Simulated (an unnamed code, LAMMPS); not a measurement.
# Amorphous Si0.8Ge0.2 (132 atoms): a short ab initio trajectory, part 2 of 3

Aim: follow amorphous Si0.8Ge0.2 (132 atoms) for a short time with forces from DFT, then look at structure and electrons in the last frame.

unnamed code; Kohn-Sham DFT, revPBE, PAW (set soft_2), plane waves.

The cell: 106 Si and 26 Ge. The quench rate of 5 K/ps is many orders above laboratory rates. The network of bonds at the start is that of the classical potential that made the cell. Only the Γ point is sampled, in a cell whose shortest periodic width is 14 Å.

So far. Step 3 (Single point at the start): Neighbours are counted within 2.88 Å (Si-Si), 2.93 Å (Si-Ge), 2.88 Å (Ge-Ge).

**4. Dynamics at 300 K**

A Langevin thermostat couples each atom to a heat bath, at the price of damped dynamics. The time step is 2.0 fs.

Input file input.yaml:

```yaml
crystal:
  lattice:
    - [14.0275, 0.0, 0.0]
    - [0.0, 14.0275, 0.0]
    - [0.0, 0.0, 14.0275]
  atoms:
    [... the 132 atom lines of step 3 ...]
kpoints:
  mp_grid: { grid: [1, 1, 1] }
hamiltonian:
  xc: revpbe
scf:
  occupations: { method: fermi_dirac, width: 0.025 }
output:
  forces: true
  stress: true
md:
  timestep: 2.0
  n_steps: 132
  ensemble: nvt_langevin
  temperature: 300
  initial_velocities: maxwell_boltzmann
  seed: 3949
```

Started as:

```
$ dft run input.yaml --threads 8 --pin off --max-ram 15872MiB --backend cpu --events-out ev --progress --plain --runs-dir out
```

Numbers of over 12 decimals in the logs are rounded to 6 here.

What it wrote:

```text
Warning: md: disabling space-group detection — thermal motion breaks the input geometry's symmetry, so no spatial operation reduces the k-mesh or symmetrises the density; time reversal is kept, so that k and −k are solved as one point where they differ and the mesh holds both, and exact exchange and, on two spinor components, a DFT+U term hold to it where the run has them: [...]
Warning: output.stress: scf.convergence.dr2_threshold = 1e-7 eV (the SCF's general default) is looser than the 1.08e-8 eV advised for a printed stress (1e-10 eV for each atom of the cell: 132, of which 108 are counted). What an SCF threshold leaves in a stress goes as its square root, and in the free energy as the threshold itself, and one threshold admits the most on a small cell: [...]
[...]
Crystal: 132 atoms, lattice volume = 2760.202 Å³
Basis set: ecut = 420 eV, 54171 PW (Γ), exchange–correlation on 192×192×192 points (8 copies of the dense FFT grid, shifted against one another)
Bands: 526, of which v1, the nominal top of the filled ones, is band 394 counted from 1 (393 counted from 0)
Symmetry: 1 space group operations
k-points: 1
[...]
SCF iter   1: F=—  HF=-179368.883961 eV  |F-HF|=—  |Δ(HF+E_count)|=         —  Δρ=3.90e-3  dr2=1.59e0  ethr=1.77e-3  ⟨swp⟩=7.0  Hψ=2194  notcnv=0  defer=42
[...]
SCF iter  13: F=-179368.706310 eV  HF=-179368.706310 eV  |F-HF|=5.59e-9  |Δ(HF+E_count)|=   1.03e-7  Δρ=7.00e-7  dr2=5.54e-8  ethr=1.27e-11  ⟨swp⟩=4.0  Hψ=1509  notcnv=0
SCF 1 converged in 13 iterations: F = -179368.706310 eV  dr2 = 5.54e-8
[...]
md step     0: t =     0.00 fs  T =   297.7 K  F+E_penalty+E_count = -179368.70630986 eV  E_kin = 5.079918 eV  P_inst = 1.5250 GPa  (13 SCF iters)
[...]
md step     1: t =     2.00 fs  T =   295.0 K  F+E_penalty+E_count = -179368.78201193 eV  E_kin = 5.033637 eV  P_inst = 1.5309 GPa  (8 SCF iters)
[...]
md step     2: t =     4.00 fs  T =   308.1 K  F+E_penalty+E_count = -179368.92028277 eV  E_kin = 5.256493 eV  P_inst = 1.5438 GPa  (8 SCF iters)
md step     3: t =     6.00 fs  T =   315.9 K  F+E_penalty+E_count = -179369.10185177 eV  E_kin = 5.389341 eV  P_inst = 1.5520 GPa  (8 SCF iters)
md step     4: t =     8.00 fs  T =   322.2 K  F+E_penalty+E_count = -179369.30072400 eV  E_kin = 5.496661 eV  P_inst = 1.5617 GPa  (8 SCF iters)
md step     5: t =    10.00 fs  T =   327.6 K  F+E_penalty+E_count = -179369.51044314 eV  E_kin = 5.589217 eV  P_inst = 1.5739 GPa  (6 SCF iters)
md step     6: t =    12.00 fs  T =   334.1 K  F+E_penalty+E_count = -179369.72450521 eV  E_kin = 5.700388 eV  P_inst = 1.5914 GPa  (6 SCF iters)
md step     7: t =    14.00 fs  T =   341.7 K  F+E_penalty+E_count = -179369.92806968 eV  E_kin = 5.830539 eV  P_inst = 1.6139 GPa  (6 SCF iters)
md step     8: t =    16.00 fs  T =   354.7 K  F+E_penalty+E_count = -179370.12532508 eV  E_kin = 6.051408 eV  P_inst = 1.6442 GPa  (6 SCF iters)
md step     9: t =    18.00 fs  T =   365.1 K  F+E_penalty+E_count = -179370.31786214 eV  E_kin = 6.229270 eV  P_inst = 1.6778 GPa  (6 SCF iters)
md step    10: t =    20.00 fs  T =   372.4 K  F+E_penalty+E_count = -179370.49668213 eV  E_kin = 6.353359 eV  P_inst = 1.7148 GPa  (8 SCF iters)
md step    11: t =    22.00 fs  T =   381.7 K  F+E_penalty+E_count = -179370.64407805 eV  E_kin = 6.513406 eV  P_inst = 1.7590 GPa  (5 SCF iters)
md step    12: t =    24.00 fs  T =   390.7 K  F+E_penalty+E_count = -179370.74221234 eV  E_kin = 6.667037 eV  P_inst = 1.8114 GPa  (5 SCF iters)
md step    13: t =    26.00 fs  T =   386.4 K  F+E_penalty+E_count = -179370.77094777 eV  E_kin = 6.592938 eV  P_inst = 1.8651 GPa  (5 SCF iters)
md step    14: t =    28.00 fs  T =   381.6 K  F+E_penalty+E_count = -179370.72816839 eV  E_kin = 6.510761 eV  P_inst = 1.9273 GPa  (5 SCF iters)
md step    15: t =    30.00 fs  T =   372.0 K  F+E_penalty+E_count = -179370.64011696 eV  E_kin = 6.347157 eV  P_inst = 1.9903 GPa  (5 SCF iters)
md step    16: t =    32.00 fs  T =   361.8 K  F+E_penalty+E_count = -179370.51886891 eV  E_kin = 6.173407 eV  P_inst = 2.0534 GPa  (5 SCF iters)
md step    17: t =    34.00 fs  T =   355.9 K  F+E_penalty+E_count = -179370.38187420 eV  E_kin = 6.072465 eV  P_inst = 2.1156 GPa  (5 SCF iters)
md step    18: t =    36.00 fs  T =   345.7 K  F+E_penalty+E_count = -179370.27012611 eV  E_kin = 5.897889 eV  P_inst = 2.1616 GPa  (5 SCF iters)
md step    19: t =    38.00 fs  T =   343.3 K  F+E_penalty+E_count = -179370.22189838 eV  E_kin = 5.856883 eV  P_inst = 2.1959 GPa  (5 SCF iters)
md step    20: t =    40.00 fs  T =   332.9 K  F+E_penalty+E_count = -179370.24638100 eV  E_kin = 5.680350 eV  P_inst = 2.2100 GPa  (7 SCF iters)
md step    21: t =    42.00 fs  T =   336.4 K  F+E_penalty+E_count = -179370.32534283 eV  E_kin = 5.740359 eV  P_inst = 2.2191 GPa  (5 SCF iters)
md step    22: t =    44.00 fs  T =   343.5 K  F+E_penalty+E_count = -179370.44343355 eV  E_kin = 5.860071 eV  P_inst = 2.2171 GPa  (5 SCF iters)
md step    23: t =    46.00 fs  T =   347.9 K  F+E_penalty+E_count = -179370.58378377 eV  E_kin = 5.935624 eV  P_inst = 2.2035 GPa  (5 SCF iters)
[...]
md step   125: t =   250.00 fs  T =   331.4 K  F+E_penalty+E_count = -179372.14696631 eV  E_kin = 5.654922 eV  P_inst = 1.8317 GPa  (5 SCF iters)
md step   126: t =   252.00 fs  T =   333.9 K  F+E_penalty+E_count = -179372.18746798 eV  E_kin = 5.697491 eV  P_inst = 1.8156 GPa  (5 SCF iters)
md step   127: t =   254.00 fs  T =   330.1 K  F+E_penalty+E_count = -179372.20310173 eV  E_kin = 5.633031 eV  P_inst = 1.7980 GPa  (5 SCF iters)
md step   128: t =   256.00 fs  T =   324.8 K  F+E_penalty+E_count = -179372.18487408 eV  E_kin = 5.541081 eV  P_inst = 1.7812 GPa  (5 SCF iters)
md step   129: t =   258.00 fs  T =   319.4 K  F+E_penalty+E_count = -179372.14692040 eV  E_kin = 5.450117 eV  P_inst = 1.7618 GPa  (5 SCF iters)
md step   130: t =   260.00 fs  T =   311.6 K  F+E_penalty+E_count = -179372.10306542 eV  E_kin = 5.316690 eV  P_inst = 1.7395 GPa  (7 SCF iters)
md step   131: t =   262.00 fs  T =   316.5 K  F+E_penalty+E_count = -179372.06587100 eV  E_kin = 5.400204 eV  P_inst = 1.7272 GPa  (5 SCF iters)
[...]
md step   132: t =   264.00 fs  T =   327.2 K  F+E_penalty+E_count = -179372.02900812 eV  E_kin = 5.583144 eV  P_inst = 1.7195 GPa  (7 SCF iters)
SCF converged after 7 iterations
Free energy (F): -179372.029008 eV
[...]
Internal energy: -179371.997967 eV  (E = F + TS)
E sigma→0 (E₀):  -179372.013488 eV
Entropy (-TS):   -0.031041 eV (-0.235 meV/atom)
Fermi energy:    6.893257 eV
[...]
--- Forces (eV/Å), atoms counted from 1 ---
  atom   1  Si    -0.17135777     0.03114405     0.10786764
  atom   2  Si    -0.18335498     0.15733666     0.64371308
  atom   3  Si     0.57468938    -0.10940339    -0.20531959
  atom   4  Si     0.34168799    -0.73367805    -0.06826255
  atom   5  Si    -1.20337309     0.51877106     0.70880897
  atom   6  Si    -0.37513796     0.47797531     0.63037525
  atom   7  Si     0.22623310    -0.27079025    -0.36238163
  atom   8  Si    -0.36423832     1.04269001     0.10934504
  atom   9  Si    -0.33618969    -0.22181616    -0.75909525
  atom  10  Si     0.10804804    -0.03892178     0.50413727
  atom  11  Si    -0.48324393    -0.39029406    -0.34680279
  atom  12  Si     0.22270806    -0.90125077     0.30117866
  atom  13  Si    -0.31991089     0.20333255    -0.19544633
  atom  14  Si     0.11367711    -0.52416096     0.10665363
[...]
atom 131  Ge    -0.65135581     0.01321155     0.91761647
  atom 132  Ge     0.33495462     0.03678391    -0.85510013
  max |Σ_I F_I| component: 2.66e-5 eV/Å
--- Stress (GPa, compression-positive) ---
        2.431604      -0.126609      -0.501947
       -0.126609       1.181918      -0.586732
       -0.501947      -0.586732       0.896751
  P = ⅓ Tr σ = 1.5034 GPa (15.034 kbar)
--- MD trajectory: 132 steps, t = 0.0 → 264.0 fs ---
  final state: T = 327.2 K   F+E_penalty+E_count = -179372.02900812 eV   E_kin = 5.583144 eV
```

Wall time 31 min (8 threads of Arm Neoverse V2, shared host); peak memory 4.1 GiB.

The program notes that the SCF threshold is loose for the stress and it switched symmetry off.

Rows from the run:

```
time (fs)  T (K)  potential (meV/atom)
      0.0    298                   0.0
     18.0    365                 -12.2
     36.0    346                 -11.8
     52.0    366                 -17.4
     70.0    331                 -16.4
     88.0    325                 -14.5
    106.0    381                 -21.1
    124.0    315                 -18.1
    140.0    350                 -23.5
    158.0    318                 -22.7
    176.0    316                 -25.9
    194.0    293                 -21.9
    212.0    346                 -23.2
    228.0    302                 -21.1
    246.0    333                 -25.2
    264.0    327                 -25.2
```

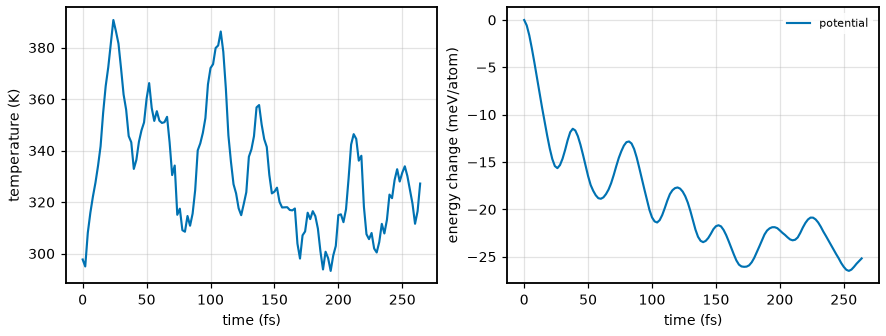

Temperature and energies against time.

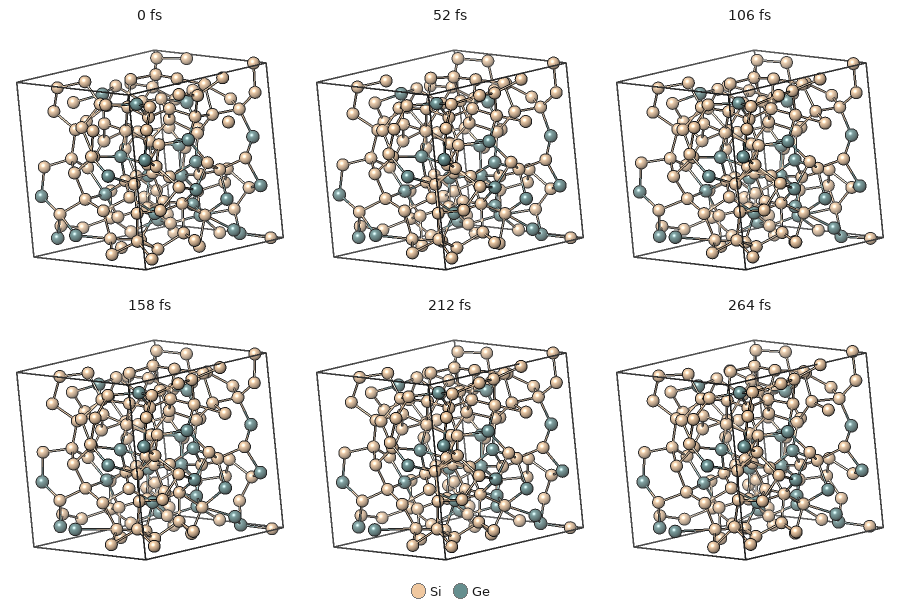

6 frames of the run. Bonds to atoms that aren't drawn are left out.

Mean square displacement from the first frame to the last: Si 0.083 Å², Ge 0.11 Å².

The mean square displacement by time lag:

```
time lag (fs)  Ge (Å²)  Si (Å²)
          2.0   4.4e-5   1.2e-4
         12.0  0.00154  0.00394
         22.0  0.00489   0.0116
         34.0   0.0107   0.0222
         38.0   0.0129   0.0254
         50.0   0.0198   0.0331
         60.0   0.0257   0.0377
         72.0   0.0325   0.0421
         82.0   0.0380   0.0461
         94.0   0.0443   0.0514
         98.0   0.0464   0.0533
        110.0   0.0528   0.0584
        120.0   0.0582   0.0617
        132.0   0.0647   0.0645
```

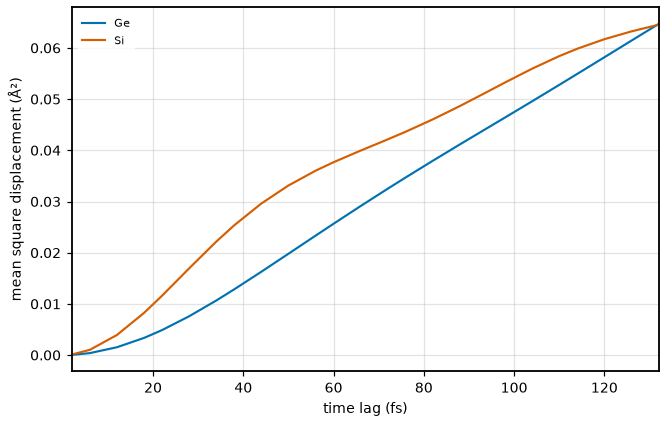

Mean square displacement against time lag.

Over the second half of 264 fs the temperature averages 320 K with swings of 15 K r.m.s. From first frame to last Ge has the largest mean square displacement, 0.11 Å² at the end; the farthest move is 0.74 Å. The count of bonds goes from 275 in the first frame to 272 in the last, by one set of cutoffs: 8 pairs passed out of them and 5 came within. The run spans 0.26 ps, too short for its means to be equilibrium values.

**5. Structure statistics late in the run**

The g(r) is a mean over the second half; what follows it is taken at the last frame.

Bonds before and after, by the cutoffs listed below:

```
 pair  bonds before  bonds after  mean before (Å)  mean after (Å)  spread before (Å)  spread after (Å)
Si-Si           177          177            2.420           2.408              0.090             0.096
Si-Ge            88           85            2.448           2.451              0.104             0.093
Ge-Ge            10           10            2.541           2.511              0.202             0.044
```

Density 2.93 g/cm³, 20.91 Å³ an atom.

Mean of 15 frames. g(r), total and by pair (bins of 0.2 Å):

```
r (Å)  total  Si-Si  Si-Ge  Ge-Ge
 2.20   0.47   0.68   0.09   0.00
 2.40   4.50   4.80   4.16   2.03
 2.60   0.80   0.44   1.30   2.60
 2.80   0.10   0.08   0.10   0.39
 3.00   0.09   0.08   0.12   0.00
 3.20   0.22   0.18   0.32   0.14
 3.40   0.67   0.67   0.60   1.22
 3.60   1.27   1.36   1.14   0.75
 3.80   1.90   1.98   1.86   0.93
 4.00   1.78   1.77   1.82   1.50
 4.20   1.37   1.32   1.52   0.93
 4.40   0.91   0.87   1.02   0.89
 4.60   0.76   0.69   0.89   0.64
 4.80   0.82   0.72   0.95   1.29
 5.00   0.82   0.84   0.70   1.46
 5.20   0.75   0.76   0.73   0.83
 5.40   0.89   0.93   0.86   0.52
 5.60   1.08   1.08   1.04   1.42
 5.80   1.22   1.29   1.04   1.64
 6.00   1.04   1.07   0.99   1.00
 6.20   0.89   0.85   0.99   0.85
 6.40   0.82   0.81   0.89   0.52
 6.60   1.01   1.04   0.94   1.01
 6.80   0.94   0.94   0.94   1.14
```

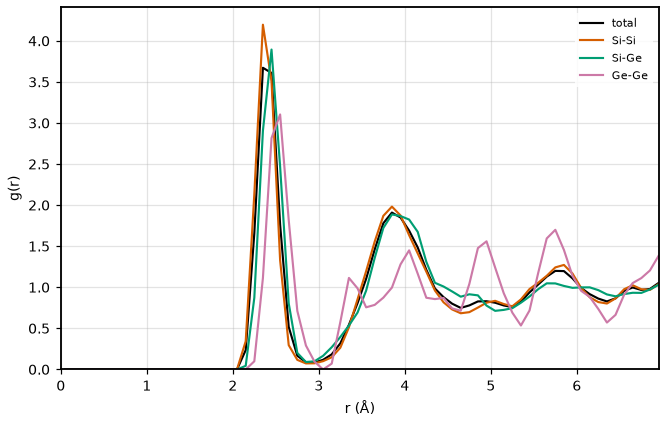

Pair distribution functions, lightly smoothed.

Bonds by pair of elements; cutoffs follow the first minimum of g(r), held within bounds set by covalent radii, and pairs that aren't listed don't count as bonded:

```
pair A-B  cutoff (Å)  bonds  mean length (Å)  spread (Å)  shortest (Å)  B about A  A about B
   Si-Si        2.88    177             2.41       0.096          2.24       3.34       3.34
   Si-Ge        2.88     85             2.45       0.093          2.29      0.802       3.27
   Ge-Ge        3.08     10             2.51       0.044          2.44      0.769      0.769
```

How many atoms have how many bonded neighbours:

```
element  mean  3   4   5  6
     Ge  4.04  1  23   2  0
     Si  4.14  0  92  13  1
```

Bond angles (no mean is given where the spread exceeds 20°):

```
   angle  count  mean (°)  spread (°)
Si-Si-Si    447       107        15.8
Ge-Si-Si    226       109        14.7
Si-Ge-Si    104       109        11.4
Ge-Ge-Si     51       106        18.4
Ge-Si-Ge     24         -           -
```

Bond length by coordination (bonds to H left out):

```
element  coordination  atoms  mean bond length (Å)
     Ge             3      1                  2.50
     Ge             4     23                  2.45
     Ge             5      2                  2.57
     Si             4     92                   2.4
     Si             5     13                  2.49
     Si             6      1                  2.59
```

Rings of the network by King's shortest-path rule, up to 12 atoms, one path for each pair of neighbours; H, halogens, alkali and alkaline-earth atoms are left out, and the last column divides by all other atoms, bonded or not:

```
ring size (atoms)  rings  per network atom
                3      6             0.045
                4     11             0.083
                5     73             0.553
                6    107             0.811
                7     59             0.447
                8      7             0.053
```

For some of the pairs, g(r) has its first main peak near 2.4 Å (Si-Si), 2.4 Å (Si-Ge) and 2.5 Å (Ge-Ge). By these cutoffs 88 % of Ge atoms have 4 and 87 % of Si atoms have 4 bonded neighbours. The Si-Si-Si angle averages 107° with a spread of 16°. Rings of 6 atoms are the most common (41 % of those counted); sizes run from 3 to 8.

(Part 2 of 3 ends here.)

[Logs are printed without paths, hosts, clocks, repeated set-up lines and the standing remarks that a program may print on its own settings, such as how far it seeks lower states.]

[Hosts, paths, dates, database ids (printed as entryN), source tags and the programs' standing remarks are cut or masked in the printed files.]
